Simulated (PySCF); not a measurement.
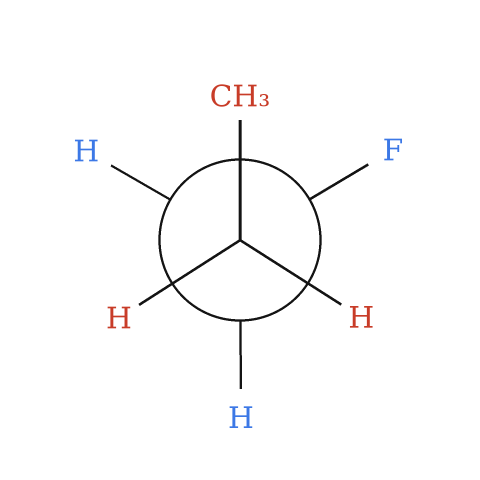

A Newman projection along the C–C bond, carbon in front; angles are drawn as computed, but eclipsed bonds slightly apart. The geometry was computed by an optimisation with PBE0-D3(BJ)/def2-SVP. No frequency run is at hand to confirm it as a minimum.

Which molecule is it?

C3H7F, CCCF

What is the torsion angle from the front CH3 to the back F? The sign is positive where the front bond must turn clockwise to cover the back bond.

60°, synclinal (gauche). The conformation about this bond is staggered.

The PBE0-D3(BJ)/def2-SVP geometry optimisation behind this (11 atoms in its input) took 13 s on one thread of AMD EPYC 9R45, with a peak memory of 0.38 GiB. The host was shared with other jobs, which can slow a run.
